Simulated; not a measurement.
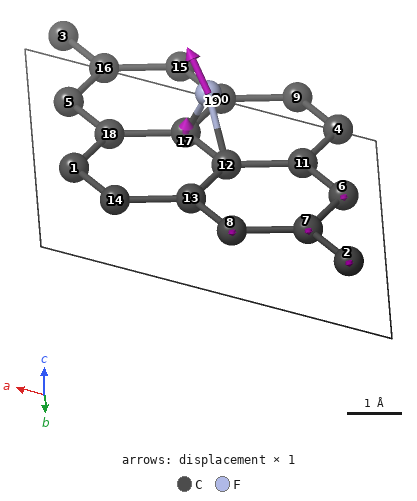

This is a relaxation of a slab of composition C₁₈F. The starting structure is drawn; purple arrows show the displacements, at their true length.

The picture is a ball-and-stick view of the cell of the calculation, outlined in the plane, without the vacuum (origin shifted), seen from a free direction.

It is F on graphene monolayer, set down by a guess. The run was meant to prepare an end point of a later path (adatom hop) calculation, from a guessed geometry; whether the relaxed structure still is that end point isn't judged here.

Method: DFT PBEsol, scalar-relativistic, plane waves, PAW. (plane-wave cutoff 420 eV; k-point mesh 2 × 2 × 1; occupations fermi dirac; smearing width 0.05 eV; collinear spin; atoms relaxed in a fixed cell; force threshold 0.03 eV/Å; at most 60 steps)

Which element moves most?

Fluorine: up to 0.97 Å, against 0.34 Å for carbon.

What happened in the run?

The atom that moves furthest relative to the structure's centre is F19 (0.97 Å at 43° to the normal (+c side)). Largest moves by element: F 0.97 Å, C 0.34 Å. The cell doesn't change. Among the contacts that change: C12–F19 1.368 → 2.352 Å, C17–F19 1.357 → 1.522 Å, C10–C17 1.424 → 1.477 Å, C10–C15 1.424 → 1.414 Å. Among the angles between lasting bonds that change: C12–C17–F19 58.9° → 103.3°, C10–C17–C12 120.0° → 114.9°, C18–C17–F19 107.3° → 103.3°. After 12 geometry steps the energy has fallen by 4.587 eV per cell of the calculation. The largest force component goes from 13 to 0.025 eV/Å. The program noted that the starting moments weren't kept.

Limits of the set-up: the k-point mesh may be coarse for a cell with partly filled bands; the periodic images lie only 7.4 Å apart, so the values are limited by the cell's size.

Run time: the PBEsol relaxation behind this (19 atoms in its input) took 2.1 min of wall time on 2 threads of Intel Xeon Platinum 8259CL (Skylake/Cascade Lake), with a peak memory of 1 GiB. Launch command: `dft run input.yaml --threads 2 --pin off --max-ram 5120MiB --backend cpu --events-out ev --progress --plain --runs-dir out`. The host was shared, so the time is rough. The program was a development build.
